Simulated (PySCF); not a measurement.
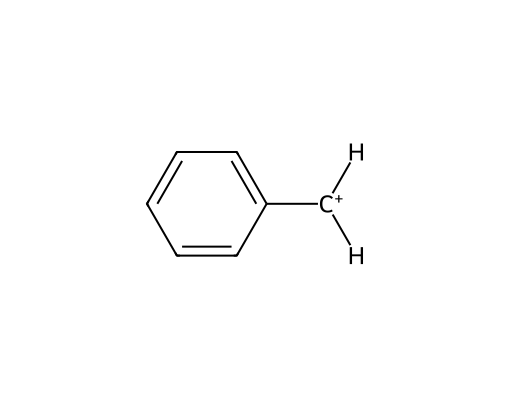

Charge +1, singlet. Computed geometry: PBE0-D3(BJ)/def2-SVP optimisation. No frequency run is at hand to confirm it as a minimum. Properties computed with ωB97X-D/def2-SVPD, gas phase (PySCF 2.14.0). Excitations: vertical, linear response.

Estimate the HOMO–LUMO gap.

7.47 eV.

Give the HOMO energy (Kohn–Sham orbital) at this level.

−14.69 eV.

Give the lowest vertical singlet excitation at this level.

3.28 eV.

What is the mean static polarisability?

78.5 bohr³.

Run time: the TDDFT wB97X-D/def2-SVPD run behind this (14 atoms in its input) took 63 s of wall time on one thread (processor not recorded).
